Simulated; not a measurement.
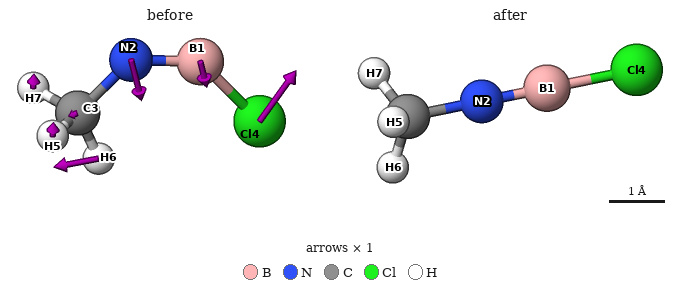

The structure of CH$_{3}$BClN before (left) and after (right) a relaxation, at one scale. The purple arrows give the displacements, at their true length.

Style: ball-and-stick. Shown at a tilt.

It is one of the separated products of a reaction.

The calculation used an electronic-structure code, RKS PBE0-D4/def2-TZVP. Set-up: force threshold 0.005 eV/Å; at most 200 steps.

### Summarise the run.

The energy falls by 1.672 eV in 9 geometry steps. Largest force component: 3.9 eV/Å at the start, 0.0046 eV/Å at the end. The largest move after the best rigid fit is that of Cl4, 1.23 Å. By element the largest moves are Cl 1.23 Å, N 0.94 Å, H 0.87 Å, B 0.60 Å, C 0.20 Å. Among the contacts that change: B1–Cl4 1.803 → 1.696 Å, B1–N2 1.316 → 1.234 Å, N2–C3 1.430 → 1.401 Å. Among the angles between lasting bonds that change: B1–N2–C3 126.1° → 180.0°, N2–B1–Cl4 136.7° → 180.0°, N2–C3–H6 114.4° → 111.2°. Cost: 32 s on 4 threads of Intel Xeon @ 2.50GHz, on a shared host.
